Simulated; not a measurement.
# C2H7N (ethanamine) at HF/STO-3G

Aim: the electronic atomisation energy of C2H7N (ethanamine) at HF/STO-3G, from 4 runs. 

The calculation is run with an electronic-structure code.

48 further runs of the same task are left out: 48 set aside as unsound or not needed.

## 1. The molecule

C2H7N has 10 atoms, charge 0, and is taken as a singlet. As SMILES, `CCN`. The coordinates come from a PBE0-D4/def2-TZVP relaxation. This is one conformer, not always the lowest.

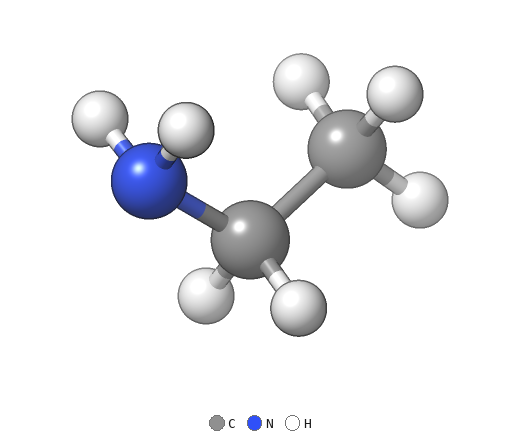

Viewed from a chosen angle; carbon grey, nitrogen blue, hydrogen white.

## 2. A single-point energy at HF/STO-3G

The input, molecule.yaml:

```yaml
crystal:
  periodic: [false, false, false]
  atoms:
    - {symbol: C, position_ang: [-0.786000, 0.493000, -0.521100]}
    - {symbol: C, position_ang: [0.079100, -0.652700, -0.018000]}
    - {symbol: N, position_ang: [1.196800, -0.274900, 0.831400]}
    - {symbol: H, position_ang: [-1.603400, 0.130900, -1.151600]}
    - {symbol: H, position_ang: [-0.194800, 1.198600, -1.112400]}
    - {symbol: H, position_ang: [-1.227000, 1.045500, 0.313900]}
    - {symbol: H, position_ang: [0.480900, -1.211500, -0.869300]}
    - {symbol: H, position_ang: [-0.539300, -1.362800, 0.540400]}
    - {symbol: H, position_ang: [0.864200, 0.221000, 1.650200]}
    - {symbol: H, position_ang: [1.812700, 0.361800, 0.339500]}
basis:
  gaussian:
    orbitals: STO-3G
hamiltonian:
  xc: hf
accuracy: high
output:
  orbitals: {seedname: orbitals}
```

Command:

```bash
$ dft run molecule.yaml --threads 1 --pin off --max-ram 3480MiB --events-out events.jsonl --progress --plain --runs-dir runs
```

The program printed:

```text
Warning: RAYON_NUM_THREADS=1 ignored (pool sized by the plan → 1); use --threads N
Functional definition: HF
  name "HF"
  exchange = exact_x
  correlation = 0
429 factors; integrals over basis functions are off by at most 2.7e-9 eV
mean field evaluation 1: about -3607.6046 eV, gradient 1.5e1 eV
mean field evaluation 2: about -3607.7988 eV, gradient 1.5e1 eV
mean field evaluation 4: about -3608.5875 eV, gradient 9.6e-1 eV
mean field evaluation 8: about -3608.5916 eV, gradient 2.3e-6 eV
mean field -3608.59158879 eV, -132.6132948967 hartree, gradient 1.0e-8 eV, S^2 0.000000; 0 other end points of the search recorded, 0 dependent functions left out
reference -3608.59158879 eV, -132.6132948967 hartree; 13, 13 occupied and 9, 9 virtual orbitals, 429 factors
Total energy: -3608.59158879 eV, -132.6132948967 hartree
```

Wall time 0.18 s (1 thread of Arm Neoverse V1, shared host).

## 3. The C atom at the same level

The input, in.yaml:

```yaml
crystal:
  periodic: [false, false, false]
  atoms:
    - {symbol: C, position_ang: [0.000000, 0.000000, 0.000000]}
basis:
  gaussian: {orbitals: STO-3G}
magnetization: {spin_polarized: true, initial_magnetization: 2}
hamiltonian: {xc: hf}
accuracy: high
```

Run the same way, it converges to -37.19839 Eh (log not shown).

## 4. The H atom at the same level

The input, input.yaml:

```yaml
crystal:
  periodic: [false, false, false]
  atoms:
    - {symbol: H, position_ang: [0.000000, 0.000000, 0.000000]}
basis:
  gaussian:
    orbitals: STO-3G
magnetization:
  spin_polarized: true
  initial_magnetization: 1
hamiltonian:
  xc: hf
accuracy: high
```

Run the same way, it converges to -0.46658 Eh (log not shown).

## 5. The N atom, same level

The input, job.yaml:

```yaml
basis:
  gaussian:
    orbitals: STO-3G
crystal:
  periodic: [false, false, false]
  atoms:
    - symbol: "N"
      position_ang: [0.000000, 0.000000, 0.000000]
magnetization:
  spin_polarized: true
  initial_magnetization: 3
hamiltonian:
  xc: hf
accuracy: high
```

Command:

```bash
$ dft run job.yaml --threads 1 --pin off --max-ram 3480MiB --events-out events.jsonl --progress --plain --runs-dir runs
```

The program printed:

```text
Warning: RAYON_NUM_THREADS=1 ignored (pool sized by the plan → 1); use --threads N
[... 4 set-up lines as earlier in the session ...]
15 factors; integrals over basis functions are off by at most 1.1e-9 eV
mean field evaluation 1: about -1461.7687 eV, gradient 1.8e-14 eV
mean field evaluation 2: about -1461.7687 eV, gradient 0.0e0 eV
mean field -1461.76873496 eV, -53.7190101874 hartree, gradient 0.0e0 eV, S^2 3.750000; 0 other end points of the search recorded, 0 dependent functions left out
reference -1461.76873496 eV, -53.7190101874 hartree; 5, 2 occupied and 0, 3 virtual orbitals, 15 factors
Total energy: -1461.76873496 eV, -53.7190101874 hartree
```

It took 0.05 s on 1 thread of Arm Neoverse V1, shared host.

## 6. What came out

At HF/STO-3G:

```
                     quantity          value
       molecule: total energy  -132.61329 Eh
        molecule: HOMO energy       -8.62 eV
        molecule: LUMO energy       16.54 eV
      molecule: HOMO–LUMO gap       25.16 eV
         C atom: total energy   -37.19839 Eh
                 C atom: ⟨S²⟩          2.000
         H atom: total energy    -0.46658 Eh
                 H atom: ⟨S²⟩          0.750
         N atom: total energy   -53.71901 Eh
                 N atom: ⟨S²⟩          3.750
electronic atomisation energy      33.509 eV
```

**Reading.** Taking the molecule apart into free atoms costs 33.51 eV (773 kcal/mol), before zero-point energy and without spin-orbit coupling. Hartree–Fock lacks the correlation of the bonding pairs, which as a rule makes this value much too low; in minimal bases other errors can mask that. In a minimal basis such a difference can be off by several eV, whatever the method.
